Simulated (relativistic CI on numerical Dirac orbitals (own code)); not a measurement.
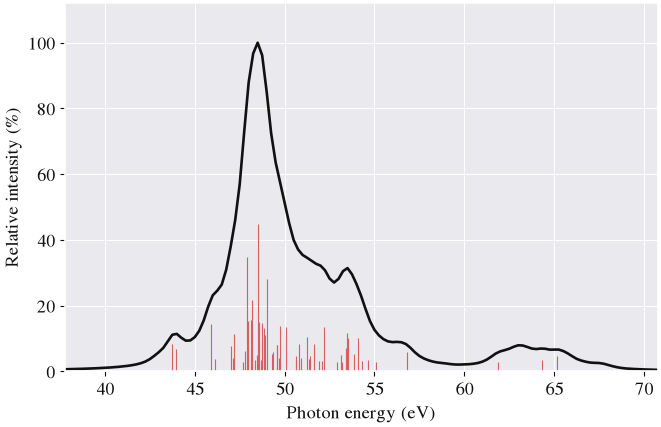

Computed core-level spectrum (absorption) of an ion of charge +3 in a field of Oh symmetry with 10Dq = 15,850 cm⁻¹. Sticks are the strongest transitions, on a scale of their own. Multiplet model: relativistic Dirac–Coulomb–Breit theory, one configuration a step, Slater integrals scaled by 0.9, 80 K, Voigt broadening (Lorentzian 1 eV, Gaussian 0.3 eV full widths), computed with a radial Dirac CI code.

### Identify the element and the shell or line.

O₂,₃ X-ray absorption of Os³⁺, initial configuration [Xe] 4f¹⁴ 5d⁵. The main maxima lie at 43.9 eV (11), 48.5 eV (100), 53.5 eV (31) and 63.1 eV (8), heights in % of the largest; the centroid is at 50.8 eV. The ground state has S = 1.87.

Known limits: free-ion energies, so absolute edge positions are off by a few eV from solids; core and valence shell share one n, so the strongest features autoionise and are far broader and can lie several eV off in experiment.
